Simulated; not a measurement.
Input

```
crystal:
  lattice:
    - [3.6986688811, 0.0, 0.0]
    - [0.0, 3.9208843782, 0.0]
    - [0.0, 0.0, 10.682336571]
  atoms:
    - { symbol: Sb, position: [0.5, 0.5, 0.343117525] }
    - { symbol: Sb, position: [0.0, 0.5, 0.8643028823] }
    - { symbol: Sb, position: [0.0, 0.0, 0.1595556254] }
    - { symbol: Sb, position: [0.5, 0.0, 0.644336296] }
    - { symbol: Pt, position: [0.0, 0.5, 0.6046430616] }
    - { symbol: Pt, position: [0.0, 0.0, 0.4120961005] }
    - { symbol: Pt, position: [0.5, 0.0, 0.8969488979] }
    - { symbol: W, position: [0.5, 0.5, 0.0749996113] }
kpoints:
  mp_grid: { grid: [6, 6, 2] }
hamiltonian:
  xc: r2scan
  dispersion: rvv10
scf:
  occupations: { method: fermi_dirac, width: 0.03 }
relax:
  f_tol: 0.01
  cell: {}
  max_steps: 120
output:
  write_density: true
  write_potential: true
  elf: true
  volumetric_format: npy
```

Launched as:

```sh
dft run input.yaml --threads 4 --pin off --max-ram 4608MiB --backend cpu --events-out ev --progress --plain --runs-dir out
```

Below, planes, directions and counts refer to the conventional cell (a = 3.73 Å, b = 3.89 Å, c = 10.76 Å, α = 90.00°, β = 90.00°, γ = 90.00°).

The fields are those of the run's last geometry, not of the input's.

Space group Pmm2; a cell that goes back to a database of computed crystals (as listed there, or changed since), not necessarily the ambient phase; started from the Ce4Ni3Pt-25 prototype, which need not be the ambient phase.

Computed with an electronic-structure code, DFT, r2SCAN+rVV10, plane waves, PAW.

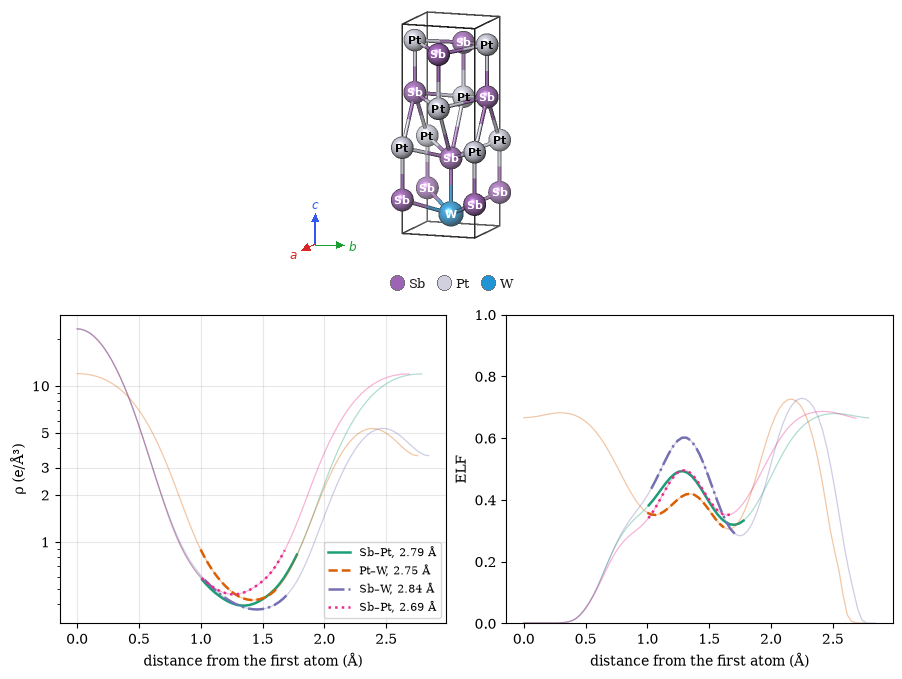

Sb4Pt3W. Valence charge density (pseudo) and electron localisation function along straight lines between neighbouring atoms. Thin, pale parts lie inside the atomic spheres. The structure is drawn too.

In a PAW calculation such maps are meaningful between the atoms, not at the nuclei.

> What can be read from the curves?

Sb–Pt (2.79 Å): ρ at the midpoint is about 0.39 e/Å³; the ELF is about 0.45 at the midpoint.
Pt–W (2.75 Å): the density is about 0.43 e/Å³ at the midpoint; the ELF is about 0.40 at the midpoint.
Sb–W (2.84 Å): ρ is about 0.37 e/Å³ halfway; the ELF peaks at about 0.60 between the atoms.
Sb–Pt (2.69 Å): the density is about 0.47 e/Å³ at the midpoint; the ELF is about 0.50 at the midpoint.

Run time: the r2SCAN+rVV10 relaxation behind this (8 atoms in its input) took 3.1 min on 4 threads of Arm Neoverse V1, with a peak memory of 1.1 GiB. The host was shared with other jobs. The program was a development build.
